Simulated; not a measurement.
System: CmSe, space group F-43m, 2 atoms in the cell, zincblende type.

```cif
data_structure
_symmetry_space_group_name_H-M 'F-43m'
_symmetry_Int_Tables_number 216
_cell_length_a 6.6198
_cell_length_b 6.6198
_cell_length_c 6.6198
_cell_angle_alpha 90.000
_cell_angle_beta 90.000
_cell_angle_gamma 90.000
_cell_volume 290.09
loop_
_atom_site_label
_atom_site_type_symbol
_atom_site_symmetry_multiplicity
_atom_site_Wyckoff_symbol
_atom_site_fract_x
_atom_site_fract_y
_atom_site_fract_z
_atom_site_occupancy
Cm1 Cm 4 a 0.00000 0.00000 0.00000 1
Se1 Se 4 d 0.25000 0.25000 0.75000 1
```

Method: DFT PBE+U, scalar-relativistic, plane waves, PAW, Ueff = 4 eV on Cm f, spin-polarised, 8×8×8 k mesh, 420 eV cutoff, Gaussian smearing of 0.05 eV.

How will the Cm f shell be filled?

Counting eigenvalues over 0.6 as filled, Cm has 7 filled f states (f⁷), 7 up and 0 down; the eigenvalues sum to 7.0.

The run may have settled in a state above the lowest, so this need not be the ground state. The structure was built from a prototype or by substitution, so it need not be a known phase. Spin-orbit coupling is left out, which matters for Cm.

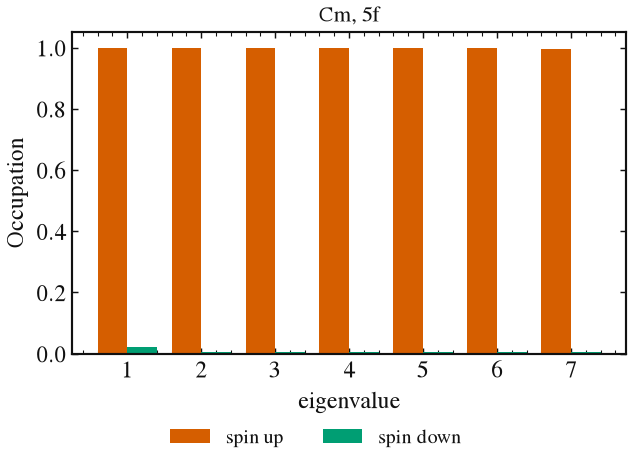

Eigenvalues of the local occupation matrix of the f shell (Löwdin-orthogonalised atomic projectors).

Time and hardware: the PBE+U single point behind this (2 atoms in its input) needed 8.6 s (wall time) on 4 threads (processor not recorded). The program was a development build.
